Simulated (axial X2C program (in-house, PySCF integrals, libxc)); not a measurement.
**SgP⁺: relativistic diatomic calculation**

- system: SgP⁺. The reference is closed-shell SgP⁺; the roots are vertical excitation energies. The distance is the PBE0 minimum at charge 1.
- method: EOM-EE-CCSD, two-component X2C with atomic mean-field Coulomb and Gaunt terms, Sg dyall-acv3z, P dyall-av3z (cores contracted) (axial X2C program (in-house, PySCF integrals, libxc))

Log:
```
two-component X2C + atomic mean field  HF
basis functions 293  fitting functions 1325  grid points 5080
iter        total energy     max residual
   1     -40995.377644865     2.94e+00
   2     -40995.431662507     1.88e-02
   3     -40995.432719887     1.28e-01
   4     -40995.434145607     4.14e-02
   5     -40995.434474742     1.05e-02
   6     -40995.434764073     3.20e-02
   7     -40995.434944411     1.49e-02
   8     -40995.435078709     3.95e-03
   9     -40995.435197552     1.38e-02
  10     -40995.435324591     1.48e-02
  11     -40995.435428554     6.29e-03
  12     -40995.435475921     6.86e-04
  13     -40995.435491447     2.44e-03
  14     -40995.435495889     1.27e-03
  15     -40995.435497088     1.25e-04
  16     -40995.435497288     1.52e-04
  17     -40995.435497315     7.43e-05
  18     -40995.435497321     6.42e-06
  19     -40995.435497323     1.81e-05
  20     -40995.435497323     1.08e-05
  21     -40995.435497323     1.40e-06
converged
one-electron -56019.26467874  Coulomb 15338.03716665  exact exchange -652.90304141  xc functional 0.00000000  nuclear repulsion 389.71364769  atomic mean-field constant -51.01859152
correlated 18  virtual 364  natural virtual 84  E(MP2) -0.538659392  MP2 remainder -0.135262202
iter   CCSD correlation   residual
   1     -0.370407407   2.80e-01
   2     -0.391095605   1.52e-01
   3     -0.400116073   7.02e-02
   4     -0.401652274   3.54e-02
   5     -0.402479369   2.06e-02
   6     -0.402966206   1.08e-02
   7     -0.403064234   6.73e-03
   8     -0.403232044   4.35e-03
   9     -0.403251998   2.92e-03
  10     -0.403316636   1.77e-03
  11     -0.403295350   9.48e-04
  12     -0.403315192   5.37e-04
  13     -0.403311277   3.18e-04
  14     -0.403313678   1.98e-04
  15     -0.403315191   1.07e-04
  16     -0.403314916   6.52e-05
  17     -0.403314411   4.16e-05
  18     -0.403314285   2.72e-05
  19     -0.403313360   1.93e-05
  20     -0.403313350   1.33e-05
(T) -0.02775982198731443  T1 0.0688  D1 0.1361  max T2 0.117
EOM-EE-CCSD roots
2*Omega      energy/Eh   energy/eV  one-particle weight
    0       0.03671541      0.9991      0.946
    0       0.05187298      1.4115      0.911
    0       0.07004498      1.9060      0.929
    0       0.07416805      2.0182      0.928
    0       0.10223719      2.7820      0.924
    2       0.00244435      0.0665      0.948
    2       0.05638905      1.5344      0.926
    2       0.07699602      2.0952      0.924
    2       0.08356902      2.2740      0.910
    4       0.01338581      0.3642      0.948
    4       0.05295536      1.4410      0.923
    4       0.07105124      1.9334      0.920
    6       0.03693127      1.0050      0.951
```

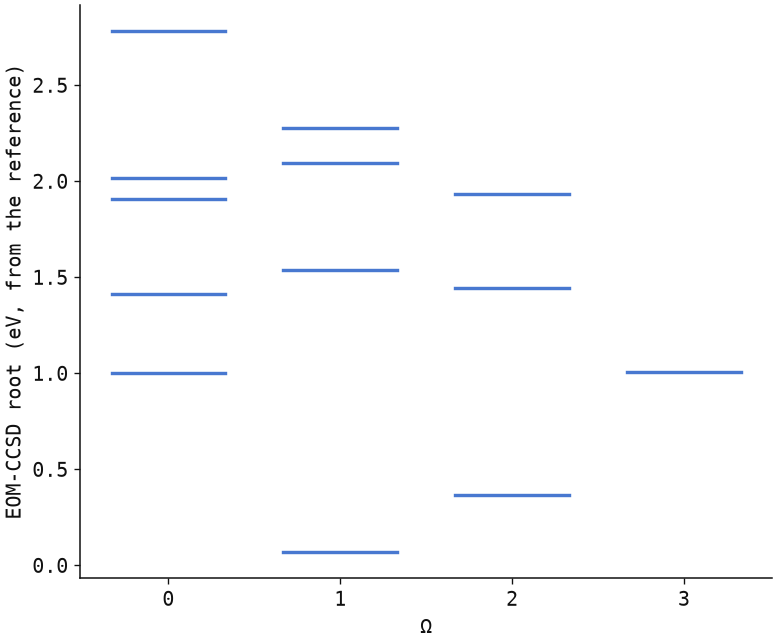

Fig. 1: EOM-CCSD roots by Ω at 2.16 Å. The lowest has Ω = 1 and lies at 0.067 eV, with one-particle weight 0.95.

Input file:
```
{"zs": [106, 15], "q": 1, "bas": ["dyall-acv3z", "dyall-av3z"], "r0": 2.3, "eom": "ee", "thr": -2.0, "nmax": 88}
```

The line is the task of a batch: nuclear charges, charge, bases, a first guess of the distance and further settings. This report covers the levels named above. The log is that of the reference distance 2.159 Å.

Launched within a batch (the task file carries these settings):
```bash
python <driver script> task.json out
```

Key numbers:

```
                                                                                                          quantity                                                                 value
                                                                                                           outcome                                                             converged
                                                                                   HF energy of the reference SgP⁺                                                  −40995.43550 hartree
                                                                                  MP2 energy of the reference SgP⁺                                                  −40995.97416 hartree
CCSD energy of the reference SgP⁺ (with the MP2 share of the virtual spinors left out of the coupled-cluster step)                                                  −40995.97407 hartree
                                                                              CCSD(T) energy of the reference SgP⁺                                                  −40996.00183 hartree
                                          T1 diagnostic (spinor form; for a closed shell √2 times the usual value)                                                                 0.069
                                                                                                          hardware  1 thread of Arm Neoverse V2, 24 GiB of memory available, shared host
                                                                                                         wall time                                                                  84 s
                                                                                                       peak memory                                                               1.1 GiB
```
